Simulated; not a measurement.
C$_{2}$HFSi: single-point calculation

C$_{2}$HFSi, computed with MP2/def2-TZVP, RHF.

The geometry was optimised with wB97X-V/def2-SVP.

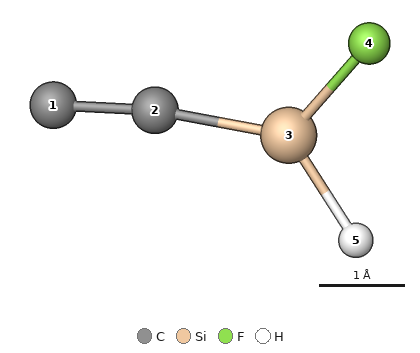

Figure 1. The structure (ball-and-stick view, seen at an oblique angle; atoms are numbered from 1 in the order of the input).

Input:
```yaml
crystal:
  periodic: [false, false, false]
  atoms:
    - {symbol: C, position_ang: [0.251451, -0.672132, -1.698369]}
    - {symbol: C, position_ang: [0.101506, -0.279380, -0.496220]}
    - {symbol: Si, position_ang: [-0.067463, 0.446530, 1.005407]}
    - {symbol: F, position_ang: [-0.333132, -0.343156, 2.374360]}
    - {symbol: H, position_ang: [-0.010662, 1.873237, 1.358923]}
basis:
  gaussian:
    orbitals: def2-TZVP
correlation:
  method: mp2
  frozen_orbitals: {C: 1, F: 1, H: 0, Si: 5}
```

Run on 1 thread of AMD EPYC (Zen 5), 128 GiB of memory available, shared host.

Run as:
```bash
dft run job.yaml --threads 1 --pin off --max-ram 3480MiB --events-out events.jsonl --progress --plain --runs-dir runs
```

The program's output:
```
Functional definition: HF
  name "HF"
  exchange = exact_x
  correlation = 0
869 factors; integrals over basis functions are off by at most 1.0e-3 eV
mean field evaluation 1: about -12640.3371 eV, gradient 3.8e1 eV
mean field evaluation 2: about -12640.5268 eV, gradient 3.8e1 eV
mean field evaluation 4: about -12644.2938 eV, gradient 3.8e0 eV
mean field evaluation 8: about -12644.3870 eV, gradient 5.4e-1 eV
mean field evaluation 16: about -12644.3910 eV, gradient 2.8e-6 eV
mean field -12644.39103743 eV, -464.6727999495 hartree, gradient 2.8e-6 eV, S^2 0.000000; 0 other end points of the search recorded, 0 dependent functions left out
8 core orbitals not correlated: weight in the atoms' cores, before any rotation towards them, 1.000 or more for the frozen orbitals, at most 0.000 for the correlated occupied ones
reference -12644.39103743 eV, -464.6727999495 hartree; 10, 10 occupied and 118, 118 virtual orbitals, 869 factors
second order -17.18503860 eV of doubles, -0.00000000 eV of singles
Total energy: -12661.57607602 eV, -465.3043384694 hartree
```

Results in brief:

| quantity | value |
| --- | --- |
| outcome | converged |
| total energy | −465.304338 hartree |
| SCF energy | −464.672800 hartree |
| MP2 energy | −465.304338 hartree |
| correlation energy | −0.631539 hartree |
| basis functions | 136 |
| SCF solution under orbital rotations | stable |
| wall time | 1.3 s |
| peak memory | 0.2 GiB |
